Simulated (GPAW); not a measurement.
# A GW run on GaP (honeycomb monolayer) in GPAW, with inputs changed

Aim: change inputs of a GW run on GaP (honeycomb monolayer) and see what moves.

Main program and level: GPAW 26.7.0; LDA and many-body steps on it, plane waves.

## (1) The starting structure

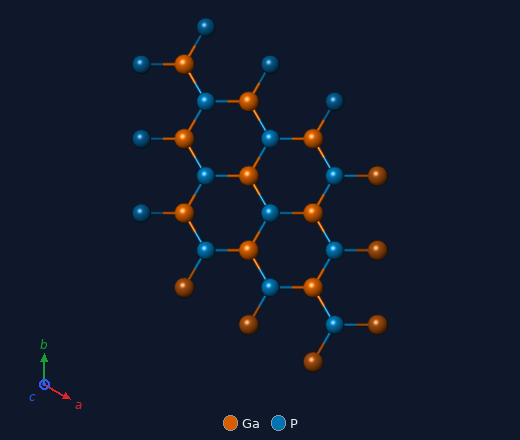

The cell as given, from above (gallium orange, phosphorus blue). 3×3×1 cells are drawn. Some periodic images of atoms are drawn too.

The cell holds 2 atoms: 1 Ga and 1 P. Its edges and angles: a = 3.850 Å, b = 3.850 Å, c = 11.400 Å, α = 90.0°, β = 90.0°, γ = 120.0°. Vacuum lies along c.

As a file:

```
Ga P
1.0
     3.84993    0.00000    0.00000
    -1.92497    3.33414    0.00000
     0.00000    0.00000   11.40000
Ga P
1 1
Direct
  0.33333 0.66667 0.48097
  0.66667 0.33333 0.51903
```

The structure was relaxed with LDA. The runs that relaxed it are not among those shown.

## (2) Base

This step: GPAW 26.7.0; G0W0 on LDA, plane waves, PAW.

Now the one-shot GW correction: screening in the RPA, then the self-energy of the levels asked for.

run.py

```python
import json
import numpy as np
from gpaw.mpi import world
from gpaw.response.g0w0 import G0W0

gw = G0W0('full.gpw',
    filename='gw',
    kpts=[0, 6],
    bands=(2, 6),
    ecut=30,
    nbands=54,
    truncation='2D',
    integrate_gamma='sphere',
    q0_correction=True,
    frequencies={'type': 'nonlinear', 'domega0': 0.15, 'omega2': 15.0},
    eta=0.1,
    nblocksmax=True)
gw.calculate()
res = {mode: {k: v for k, v in r.items() if k != 'sigma_eskwn'}
       for mode, r in gw.all_results.items()}

if world.rank == 0:
    with open('result.json', 'w') as f:
        json.dump(res, f, default=lambda x: x.tolist())
```

Command:

```bash
mpirun -n 4 gpaw python run.py
```

Numbers of over 12 decimals in the logs are rounded to 6 here.

Log:

```text
Using integrator: PointIntegrator
NonLinearFrequencyDescriptor(from 0.000 to 40.868 eV, 129 points)
Nonperiodic BCs:  [False False  True]
Using integrator: PointIntegrator
NonLinearFrequencyDescriptor(from 0.000 to 40.868 eV, 129 points)
Nonperiodic BCs:  [False False  True]
Applying analytical 2D correction to W:
    Evaluating Gamma point contribution to W on a 13x13x1 grid
  ___  _ _ _
 |   || | | |
 | | || | | |
 |__ ||_____|
 |___|

BZ k-points: Symmetries present (total): 6

  [... matrices ...]
81 k-points: 9 x 9 x 1 Monkhorst-Pack grid
12 k-points in the irreducible part of the Brillouin zone
       k-points in crystal coordinates                weights
   0:     0.00000000    0.00000000    0.00000000          1/81
   1:     0.11111111    0.00000000    0.00000000          6/81
   2:     0.22222222   -0.11111111    0.00000000          6/81
   3:     0.22222222    0.00000000    0.00000000          6/81
   4:     0.33333333   -0.11111111    0.00000000         12/81
   5:     0.33333333    0.00000000    0.00000000          6/81
   6:     0.33333333    0.33333333    0.00000000          2/81
   7:     0.44444444   -0.22222222    0.00000000          6/81
   8:     0.44444444   -0.11111111    0.00000000         12/81
   9:     0.44444444    0.00000000    0.00000000          6/81
          ...
  11:     0.44444444    0.44444444    0.00000000          6/81

Distributing spins, k-points and bands (1 x 2 x 4) over 1 process
Number of blocks: 4

Quasi particle states:
k-points (IBZ indices): [0, 6]
Band range: (2, 6)
  [... matrices ...]
Computational parameters:
Plane wave cut-off: 30 eV
Number of bands: 54
Coulomb cutoff: 2D
Broadening: 0.1 eV

fxc modes: GW
Kernel: RPA
Using full-frequency real axis integration
Summing all q:

Calculating screened Coulomb potential
2D Coulomb truncation
NonLinearFrequencyDescriptor(from 0.000 to 40.868 eV, 129 points)
Removing empty qpoint cache files...

Calculating chi0 body with:
    Ground state adapter containing:
    Number of spins: 1
    Number of kpoints: 81
    Number of irreducible kpoints: 12
    Number of completely occupied states: 4
    Number of partially occupied states: 4
    Occupied states memory: 1.3671875 M / cpu

    Linear response parametrization:
    q_c: [0.0, 0.0, 0.0]
    Number of frequency points: 129
    Planewave cutoff: 30.0
    Number of bands: 54
    Number of planewaves: 53
    Broadening (eta): 0.1
    comm.size: 4
    kncomm.size: 1
    blockcomm.size: 4

    Memory estimate of potentially large arrays:
        chi0_wGG: 1.382298 M / cpu
Integrating chi0 body.

Symmetries of q_c:
    Direct symmetries (Uq -> q): 6
    Indirect symmetries (TUq -> q): 6
In total 12 allowed symmetries.

  [... matrices ...]
12 groups of equivalent kpoints. 85.185185% reduction.

Integral kind: spectral function
Integrating chi0 head and wings.

Symmetries of q_c:
    Direct symmetries (Uq -> q): 6
    Indirect symmetries (TUq -> q): 6
In total 12 allowed symmetries.

  [... matrices ...]
12 groups of equivalent kpoints. 85.185185% reduction.

Integral kind: spectral function wings

Calculating chi0 body with:
    Ground state adapter containing:
    Number of spins: 1
    Number of kpoints: 81
    Number of irreducible kpoints: 12
    Number of completely occupied states: 4
    Number of partially occupied states: 4
    Occupied states memory: 1.3671875 M / cpu

[... the further q-points ...]

Results:
f:      Occupation numbers
eps:     KS-eigenvalues [eV]
vxc:     KS vxc [eV]
exx:     Exact exchange [eV]
sigma:   Self-energies [eV]
dsigma:  Self-energy derivatives
Z:       Renormalization factors
qp:      QP-energies [eV]

k-point 0 (0): (0.000, 0.000, 0.000)                GW
band       f     eps     vxc     exx   sigma  dsigma       Z      qp
                                                                   GW
   2   1.000  -3.213 -15.063 -16.687   1.556  -0.337   0.748  -3.264
   3   1.000  -3.213 -15.063 -16.687   1.557  -0.337   0.748  -3.263
   4   0.000  -0.970 -14.580 -10.139  -2.361  -0.311   0.763   0.616
   5   0.000   0.946  -6.407  -3.288  -2.160  -0.280   0.782   1.695

k-point 1 (6): (0.333, 0.333, 0.000)                GW
band       f     eps     vxc     exx   sigma  dsigma       Z      qp
                                                                   GW
   2   1.000  -6.496 -12.522 -15.549   2.665  -0.503   0.665  -6.736
   3   1.000  -2.824 -12.539 -14.266   1.386  -0.385   0.722  -3.070
   4   0.000  -0.731 -10.514  -6.530  -2.396  -0.345   0.744   0.451
   5   0.000   2.778  -7.982  -3.900  -3.000  -0.303   0.768   3.608
```

Elapsed: 35 s, on 4 MPI ranks of Arm Neoverse V2, shared host; peak memory 1.5 GiB.

This step gave:

```
G0W0 gap on the points computed              : 3.521 eV
least direct G0W0 gap on the computed points : 3.521 eV
Z at the valence top                         : 0.7223
Z at the conduction bottom                   : 0.7438
starting gap on the mesh                     : 1.854 eV
k of the valence top                         : 0.3333, 0.3333, 0
k of the conduction bottom                   : 0.3333, 0.3333, 0
```

The gap on the mesh goes from 1.85 eV to 3.52 eV, a correction of +1.67 eV.

## (3) Unknown kernel

This step: G0W0 with a vertex from the B3LYP kernel on LDA, plane waves, PAW.

Changes to run.py since step 2:

```diff
@@ -9,4 +9,4 @@
     bands=(2, 6),
-    ecut=30,
-    nbands=54,
+    ecut=40,
+    nbands=84,
     truncation='2D',
@@ -16,3 +16,4 @@
     eta=0.1,
-    nblocksmax=True)
+    nblocksmax=True,
+    xc='B3LYP')
 gw.calculate()
```

Command:

```bash
mpirun -n 4 gpaw python run.py
```

Log:

```text
Using integrator: PointIntegrator
NonLinearFrequencyDescriptor(from 0.000 to 53.527 eV, 145 points)
Nonperiodic BCs:  [False False  True]
Using integrator: PointIntegrator
NonLinearFrequencyDescriptor(from 0.000 to 53.527 eV, 145 points)
Nonperiodic BCs:  [False False  True]

--- the script ended with ---
AttributeError: 'XCFlags' object has no attribute 'xc'
```

Wall time 12 s (4 MPI ranks); peak memory 0.63 GiB.

The run stopped with an error after 12 s.

The program's words: AttributeError: 'XCFlags' object has no attribute 'xc'

The fault put into this input: unknown kernel.

## (4) Side by side

Times are wall times on 4 MPI ranks of Arm Neoverse V2, shared host, good to a factor of about two.

```
 run   mesh  bands  screening cutoff (eV)  DFT gap (eV)  gap on the mesh (eV)  direct (eV)  time
base  9×9×1     54                     30         1.854                 3.521        3.521  35 s
```

## (5) Outcome

```yaml
base: 3.521 eV
known_limits: not at the basis limit; no spin-orbit coupling
```

In words: Bands and cutoff are finite, so the gap is not at the basis limit. The miss can reach some tenths of an eV and take either sign; the mesh is an error of its own. These stock PAW sets were not made for GW; the filled d or f shell of Ga lies in the frozen core, which bears on start and correction. In the G0W0 run levels were corrected at 2 k points alone, so a gap called «on the mesh» is the least over those, and an edge elsewhere would be missed. Mesh or cutoff lie under what a gap needs, so these runs test behaviour and cost; their gaps are not to be quoted. The many-body steps are scalar-relativistic: spin-orbit coupling is not in them.

[Paths, hosts, dates, memory and timing lines, banners, echoed tables and standing remarks are left out of the program output.]

[Logs are printed without paths, hosts, clocks, repeated set-up lines and the standing remarks that a program may print on its own settings, such as how far it seeks lower states.]

[Runs of the session that timed out or met a known fault of the program may be left out.]

[Hosts, paths, dates, database ids (printed as entryN), source tags and the programs' standing remarks are cut or masked in the printed files.]
